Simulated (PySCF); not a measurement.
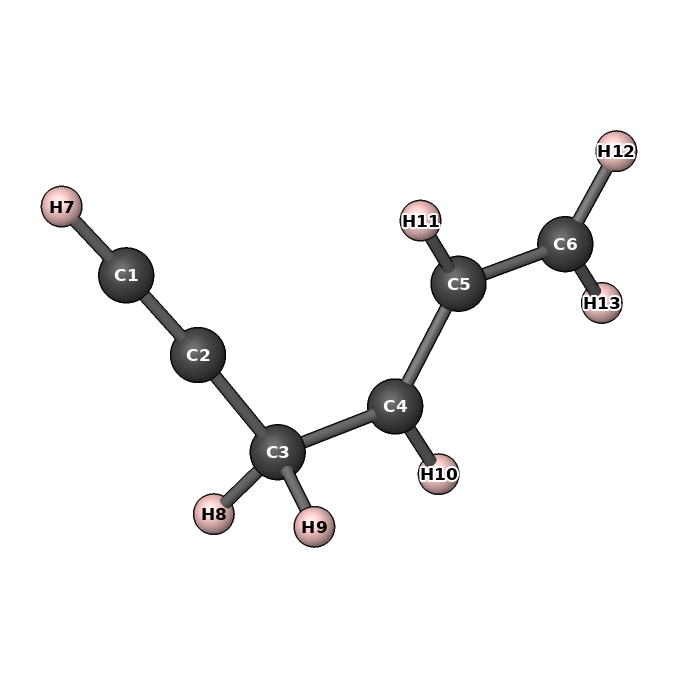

The questions are on isotropic NMR shieldings of the C atoms. Charge +1, singlet. Geometry: an image of a reaction path computed with GFN2-xTB, not a minimum. Level of theory: GIAO PBE0/pcSseg-1 NMR shielding, non-relativistic, gas phase (PySCF 2.14.0).

List the isotropic NMR shieldings of the C atoms.

```tsv
atom	σ (ppm)
C1	81.4
C2	109.3
C3	140.6
C4	−73.5
C5	34.4
C6	−25.4
```

Time and hardware: the PBE0/pcSseg-1 NMR shielding run behind this (13 atoms in its input) took 11 s (wall time) on one thread of Intel Xeon at 2.8 GHz, with a peak memory of 0.7 GiB. The host was shared, so the time is rough.
